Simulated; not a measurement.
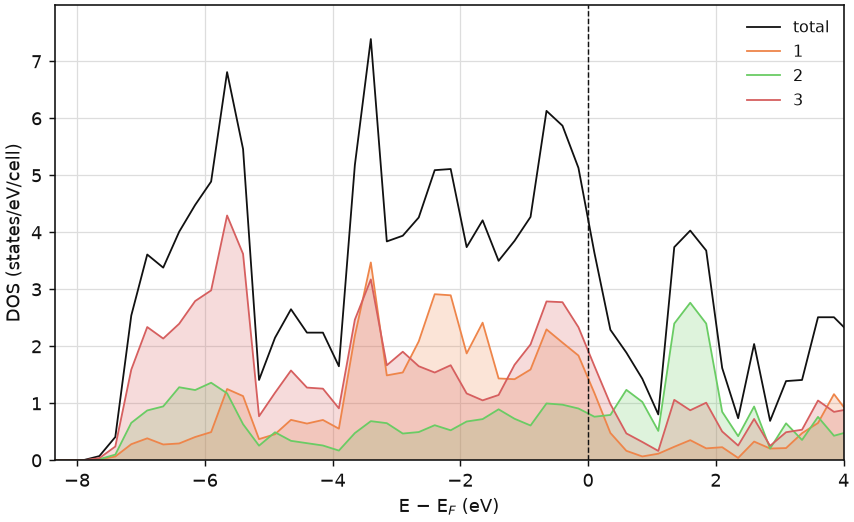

Density of states. Energies are counted from the Fermi level. The partial curves are projected on Löwdin-orthogonalised atomic shells.

Structure: MnAuO₃, space group Pm-3m (No. 221), 5 atoms in the cell, a structure borrowed from another compound; a = 3.69 Å, b = 3.69 Å, c = 3.69 Å, α = 90.00°, β = 90.00°, γ = 90.00°.

DFT with PBE, PAW plane waves, spin-orbit coupling, 6×6×6 k mesh, Fermi-Dirac smearing of 0.017 eV.

**The numbered curves are projections. Which is which? The candidates: Au, Mn, O.**

1 is Au; 2 is Mn; 3 is O.

**What is the density of states at the Fermi level?**

It is a metal. The density of states at the Fermi level isn't well fixed here: it changes fast, and within 0.3 eV it runs from 2.6 to 5.6 per eV and cell.

The run is magnetic, with a net spin moment of 2.0 μB a cell, so time reversal doesn't pair the spinor levels. The structure was built from a prototype or by substitution, so it need not be a known phase. The cell is at 15 GPa in this functional.

The run behind this (5 atoms in its input) needed 47 s of wall time on 2 threads (processor not recorded). The program was a development build.
